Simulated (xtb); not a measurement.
Geometry relaxation of C3H5NS (part 1 of 3)

- system: C3H5NS
- method: GFN1-xTB (xtb 6.7.1)

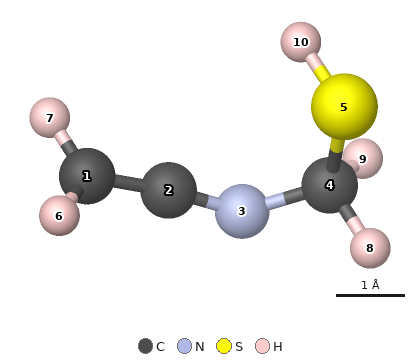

**Figure 1.** The starting structure (ball-and-stick view, seen at a tilt; atoms are numbered from 1 in the order of the input).

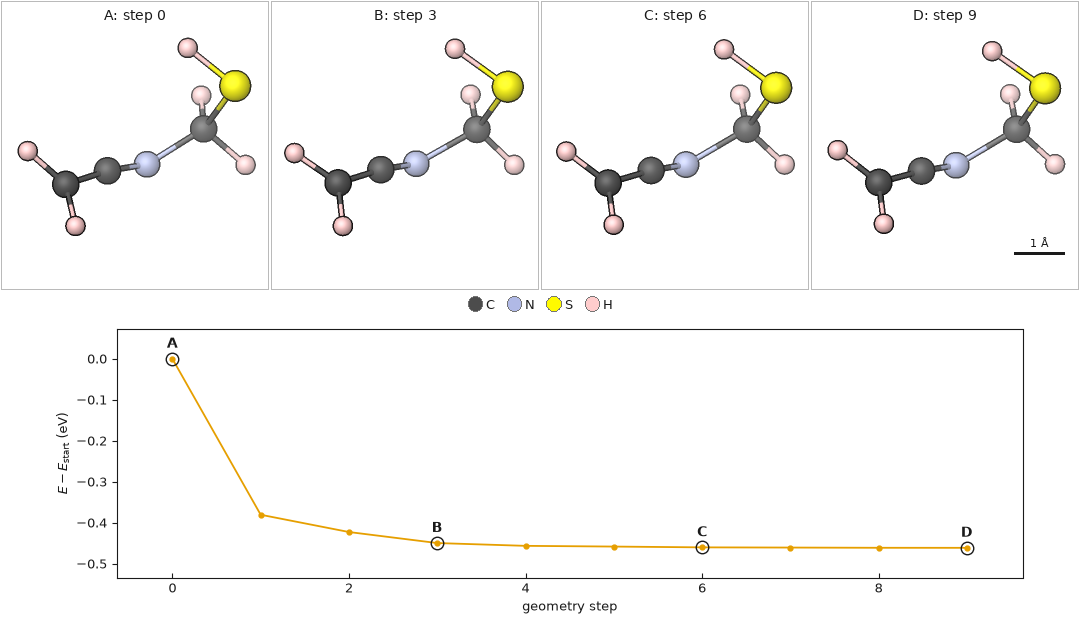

**Figure 2.** Frames of the relaxation (ball-and-stick view, seen at a tilt) above the curves, on which the letters mark them (steps are counted from 0).

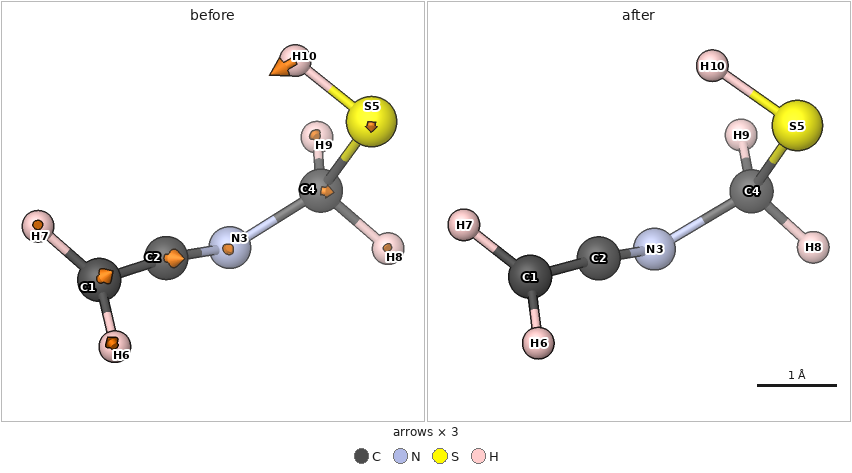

**Figure 3.** Before (left) and after (right) the relaxation, at one scale (ball-and-stick view, seen at a tilt). The orange arrows give the displacements, magnified 3 times. The atom that moves furthest after the best rigid fit is H10 (0.13 Å). By element the largest moves are H 0.13 Å, C 0.11 Å, S 0.05 Å, N 0.05 Å. Among the contacts that change: S5–H10 1.247 → 1.328 Å, C1–H6 1.157 → 1.080 Å, N3–C4 1.373 → 1.439 Å, C4–H9 1.030 → 1.093 Å. Among the angles that change: C2–N3–C4 136.2° → 128.5°, N3–C4–H9 113.9° → 107.5°, S5–C4–H8 102.9° → 106.4°. The energy falls by 0.461 eV in 9 geometry steps. (Atoms are counted from 1 in the order of the input.)

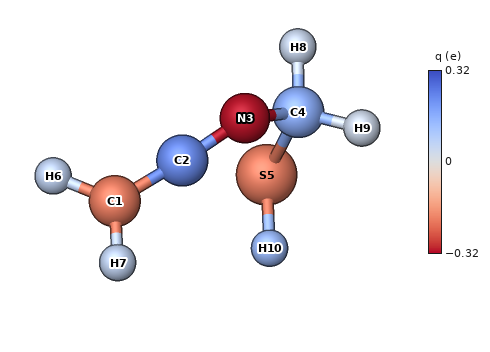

**Figure 4.** Mulliken charges, as the colour of each atom (ball-and-stick view, seen at an oblique angle; atoms are numbered from 1 in the order of the input). By element: C −0.20 to +0.22, N −0.31, S −0.20 and H +0.03 to +0.13 e.

These pictures come from the run below.

### Input file (mol.xyz)
```
10

C     -0.16184     0.40178    -2.09791
C     -0.30959    -0.23504    -0.96532
N     -0.56616    -0.79954     0.05860
C     -0.23363    -0.64959     1.38189
S      0.69652     0.90319     1.79831
H     -0.87240     1.25915    -2.41149
H      0.73813     0.32467    -2.65704
H     -1.20633    -0.53786     1.99101
H      0.27462    -1.45328     1.77893
H      1.71803     0.65418     1.12819
```

### File .CHRG
```
0
```

### File .UHF
```
0
```

### File input.inp
```
$opt
   hessian=lindh-d2
$end
```

Run as:
```bash
xtb mol.xyz --gfn 1 -o normal -I input.inp | tee mol.out
```

### The program's output
```
* xtb version 6.7.1
   ID    Z sym.   atoms
    1    6 C      1, 2, 4
    2    7 N      3
    3   16 S      5
    4    1 H      6-10

           -------------------------------------------------
          |                Calculation Setup                |
           -------------------------------------------------

          program call               : xtb mol.xyz --gfn 1 -o normal -I input.inp
          coordinate file            : mol.xyz
          omp threads                :                     1

           -------------------------------------------------
          |                 G F N 1 - x T B                 |
           -------------------------------------------------

      * Hamiltonian:
        H0-scaling (s, p, d)           1.850000    2.250000    2.000000
        zeta-weighting                 0.000000
      * Dispersion:
        s8                             2.400000
        a1                             0.630000
        a2                             5.000000
        s9                             0.000000
      * Repulsion:
        kExp                           1.500000
        rExp                           1.000000
      * Coulomb:
        alpha                          2.000000
        third order                    atomic
        anisotropic                    false
      * Halogen bond correction:
        rad-scale                      1.300000
        damping                        0.440000

          ...................................................
          :                      SETUP                      :
          :.................................................:
          :  # basis functions                  36          :
          :  # atomic orbitals                  35          :
          :  # shells                           21          :
          :  # electrons                        28          :
          :  # halogen bonds                     0          :
          :  max. iterations                   250          :
          :  Hamiltonian                  GFN1-xTB          :
          :  restarted?                      false          :
          :  GBSA solvation                  false          :
          :  PC potential                    false          :
          :  electronic temp.          300.0000000     K    :
          :  accuracy                    1.0000000          :
          :  -> integral cutoff          0.2500000E+02      :
          :  -> integral neglect         0.1000000E-07      :
          :  -> SCF convergence          0.1000000E-05 Eh   :
          :  -> wf. convergence          0.2000000E-04 e    :
          :  Broyden damping             0.4000000          :
          :  net charge                          0          :
          :  unpaired electrons                  0          :
          ...................................................

 iter      E             dE          RMSdq      gap      omega  full diag
   1    -16.0144513 -0.160145E+02  0.818E+00    4.68       0.0  T
   2    -16.0634910 -0.490397E-01  0.481E+00    3.85       1.0  T
   3    -16.0603278  0.316325E-02  0.148E+00    4.21       1.0  T
   4    -16.0662928 -0.596501E-02  0.201E-01    4.01       1.0  T
   5    -16.0666150 -0.322213E-03  0.552E-02    4.02       1.0  T
   6    -16.0666295 -0.145154E-04  0.118E-02    4.01       2.7  T
   7    -16.0666300 -0.475766E-06  0.195E-03    4.01      16.2  T
   8    -16.0666300 -0.800673E-08  0.235E-04    4.01     134.4  T
   9    -16.0666300 -0.391630E-09  0.141E-04    4.01     223.8  T
  10    -16.0666300 -0.585239E-10  0.318E-05    4.01     994.2  T

   *** convergence criteria satisfied after 10 iterations ***

         #    Occupation            Energy/Eh            Energy/eV
      -------------------------------------------------------------
         1        2.0000           -0.8556856             -23.2844
       ...           ...                  ...                  ...
         8        2.0000           -0.5398839             -14.6910
         9        2.0000           -0.5346925             -14.5497
        10        2.0000           -0.5074805             -13.8092
        11        2.0000           -0.4765043             -12.9663
        12        2.0000           -0.4590994             -12.4927
        13        2.0000           -0.4045586             -11.0086
        14        2.0000           -0.3929900             -10.6938 (HOMO)
        15                         -0.2455358              -6.6814 (LUMO)
        16                         -0.2189735              -5.9586
        17                         -0.1667668              -4.5380
        18                         -0.1261557              -3.4329
        19                         -0.1139936              -3.1019
       ...                                ...                  ...
        35                          1.2200429              33.1991
      -------------------------------------------------------------
                  HL-Gap            0.1474542 Eh            4.0124 eV
             Fermi-level           -0.3192629 Eh           -8.6876 eV

 SCC (total)                   0 d,  0 h,  0 min,  0.009 sec
 SCC setup                      ...        0 min,  0.000 sec (  0.947%)
 Dispersion                     ...        0 min,  0.000 sec (  0.650%)
 classical contributions        ...        0 min,  0.000 sec (  0.160%)
 integral evaluation            ...        0 min,  0.002 sec ( 23.602%)
 iterations                     ...        0 min,  0.003 sec ( 28.019%)
 molecular gradient             ...        0 min,  0.004 sec ( 44.767%)
 printout                       ...        0 min,  0.000 sec (  1.776%)

         :::::::::::::::::::::::::::::::::::::::::::::::::::::
         ::                     SUMMARY                     ::
         :::::::::::::::::::::::::::::::::::::::::::::::::::::
         :: total energy             -15.836891425795 Eh    ::
         :: gradient norm              0.140293045809 Eh/a0 ::
         :: HOMO-LUMO gap              4.012431692670 eV    ::
         ::.................................................::
         :: SCC energy               -16.066630015371 Eh    ::
         :: -> electrostatic           0.018666131169 Eh    ::
         :: repulsion energy           0.233258671253 Eh    ::
         :: dispersion energy         -0.003520081677 Eh    ::
         :: halogen bond corr.         0.000000000000 Eh    ::
         :: add. restraining           0.000000000000 Eh    ::
         :: total charge               0.000000000000 e     ::
         :::::::::::::::::::::::::::::::::::::::::::::::::::::

      -----------------------------------------------------------
     |                   =====================                   |
     |                        A N C O P T                        |
     |                   =====================                   |
     |               Approximate Normal Coordinate               |
     |                Rational Function Optimizer                |
      -----------------------------------------------------------
      -----------------------------------------------------------
     |                   =====================                   |
     |                        A N C O P T                        |
     |                   =====================                   |
     |               Approximate Normal Coordinate               |
     |                Rational Function Optimizer                |
      -----------------------------------------------------------

          ...................................................
          :                      SETUP                      :
          :.................................................:
          :   optimization level            normal          :
          :   max. optcycles                   200          :
          :   ANC micro-cycles                  20          :
          :   degrees of freedom                24          :
          :.................................................:
          :   RF solver                   davidson          :
          :   write xtbopt.log                true          :
          :   linear?                        false          :
          :   energy convergence         0.5000000E-05 Eh   :
          :   grad. convergence          0.1000000E-02 Eh/α :
          :   maxmium RF displ.          1.0000000          :
          :   Hlow (freq-cutoff)         0.1000000E-01      :
          :   Hmax (freq-cutoff)         5.0000000          :
          :   S6 in model hess.         20.0000000          :
          ...................................................

generating ANC from exact Hessian ...
Using Lindh-Hessian
 Shifting diagonal of input Hessian by    9.9955873279487534E-003
 Lowest  eigenvalues of input Hessian
    0.000000    0.000000    0.000000    0.000000    0.000000    0.000000
    0.010000    0.010869    0.012676    0.017778    0.026970    0.037503
    0.054190    0.062145    0.085154    0.095671    0.135510    0.172039
 Highest eigenvalues
    1.133312    1.164855    1.216595    1.316936    1.609641    2.760394

........................................................................
.............................. CYCLE    1 ..............................
........................................................................

 iter      E             dE          RMSdq      gap      omega  full diag
   1    -16.0666300 -0.160666E+02  0.253E-06    4.01       0.0  T
   2    -16.0666300 -0.461853E-13  0.106E-06    4.01   29803.6  T
   3    -16.0666300  0.284217E-13  0.476E-07    4.01   66451.8  T
     SCC iter.                  ...        0 min,  0.001 sec
     gradient                   ...        0 min,  0.004 sec
 * total energy  :   -15.8368914 Eh     change       -0.2426503E-11 Eh
   gradient norm :     0.1402860 Eh/α   predicted     0.0000000E+00 (-100.00%)
   displ. norm   :     0.2896058 α      lambda       -0.2121826E-01
   maximum displ.:     0.1586279 α      in ANC's #2, #4, #3, ...
```

The xtb run behind this (10 atoms in its input) took 0.16 s on one thread of Intel Xeon at 2.7 GHz. The host was shared with other jobs.
